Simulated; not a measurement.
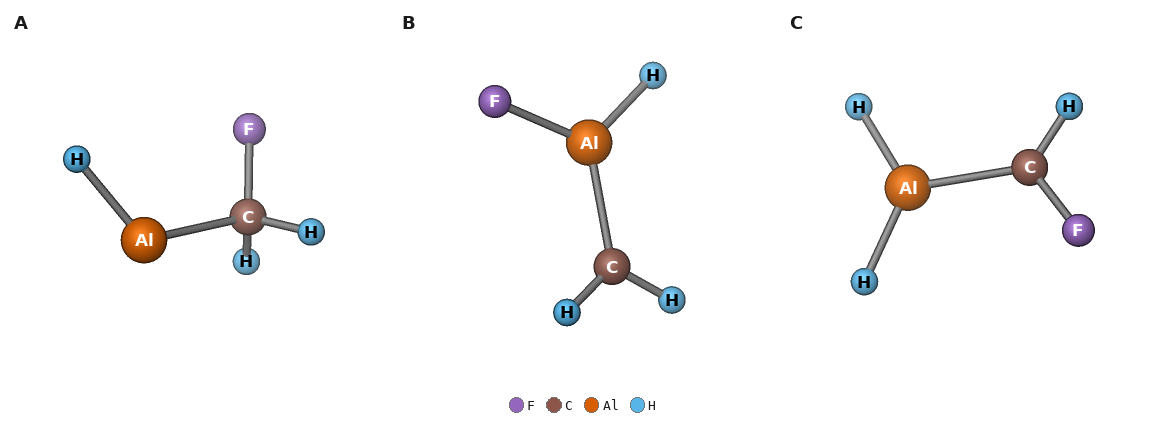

3 stationary structures of one formula. Charge 0, doublet. Geometries: PBE-D4/def2-SVP. Electronic energies: PBE-D4/def2-SVP, without zero-point energy. No frequency run is at hand to confirm each as a minimum.

### Rank them by energy, lowest first.

B is lowest (Cs); A lies 2.123 eV above it, C lies 2.374 eV above it (Cs).

Run times: 3 timed runs behind this (inputs of 6 atoms) needed 7 to 30 s of wall time each, on 2 threads of Intel Xeon Platinum 8488C. The hosts were shared, and the program was a development build.
